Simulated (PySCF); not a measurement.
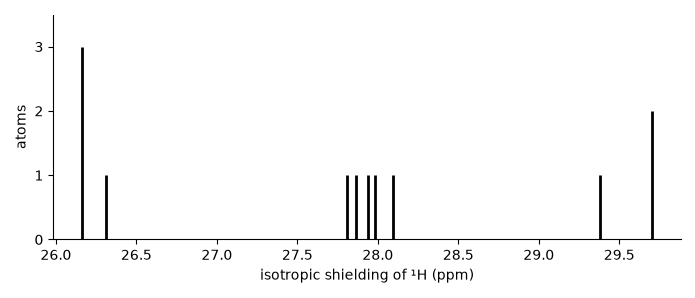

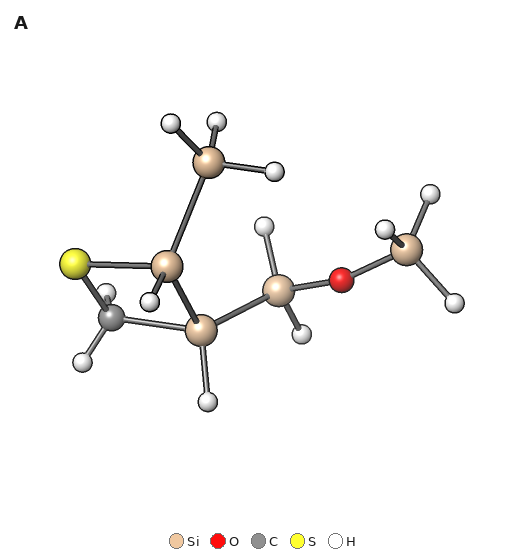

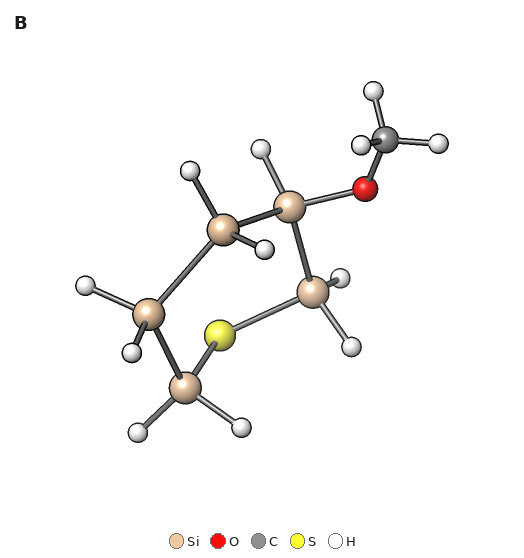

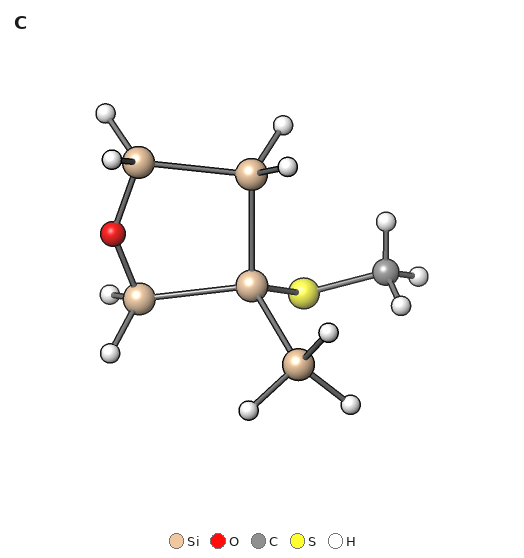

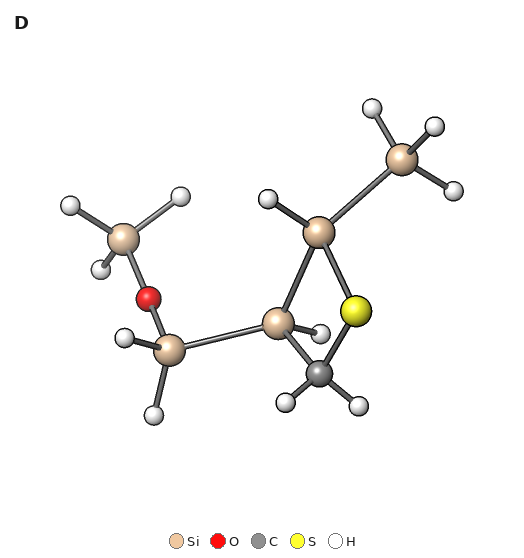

The sticks are computed shieldings of one of the molecules, for one fixed geometry (GFN2-xTB) with near-equal lines merged to their mean. Low shielding means a high chemical shift. Method: GIAO PBE0/pcSseg-1 NMR shielding, non-relativistic, gas phase (PySCF 2.14.0).

Which molecule gives this pattern?

C, `CS[Si@]1([SiH3])[SiH2]O[SiH2][SiH2]1`. Its 12 H atoms give lines at 26.16 (3 atoms), 26.31, 27.81, 27.87, 27.94, 27.98, 28.09, 29.38, 29.70 (2 atoms) ppm.

The geometry is semi-empirical. Around Si such bond lengths and angles can be off by a tenth of an ångström or more and by several degrees, and values that hang on the shape move with them.

Time and hardware: 4 timed runs behind this (PBE0/pcSseg-1 NMR shielding; inputs of 20 atoms) needed 1.7 to 2.2 min of wall time each, on one thread of Arm Neoverse N1. The hosts were shared with other jobs, which can slow a run.
